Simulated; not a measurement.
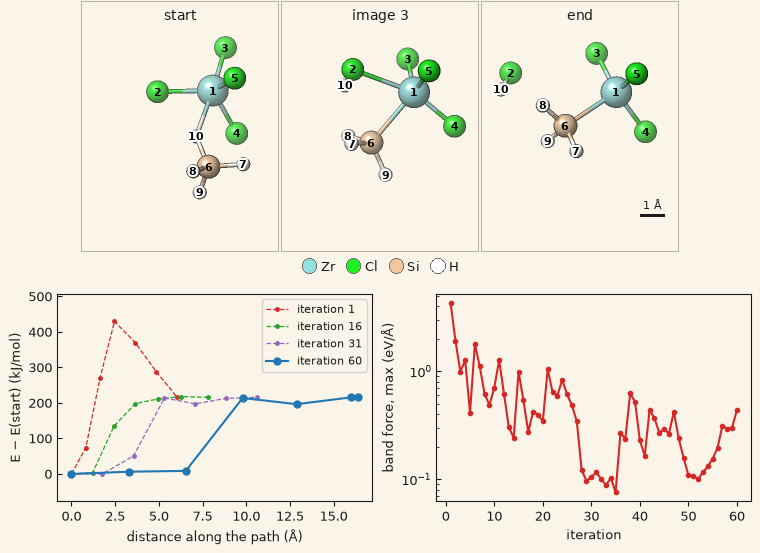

A nudged-elastic-band calculation for ZrSiH$_{4}$Cl$_{4}$. Images are numbered from 0 (start) to 6 (end). The plot follows the band through its iterations. The picture is a ball-and-stick view, seen from a free direction.

Method: RKS B3LYP-D4/def2-SVP. Set-up: 5 movable images; climbing image; force threshold 0.05 eV/Å; iteration limit 60; starting path through a guess of the saddle point.

Did the band converge, and can the barrier be trusted?

The result isn't final. The band hadn't converged when the run stopped after 60 iterations. The largest component of the band force went from 4.3 to 0.44 eV/Å. The first iteration put the highest image at 429.9 kJ/mol. Relative to the start the highest point is image 6 at +216.0 kJ/mol and the end lies at +216.0 kJ/mol, but the profile dips to +196.7 kJ/mol at image 4 on the way, so there may be an intermediate minimum, or an end is no minimum.

The run took 21 min on 4 threads of Arm Neoverse V1, with other jobs on the host, peak memory 0.48 GiB.
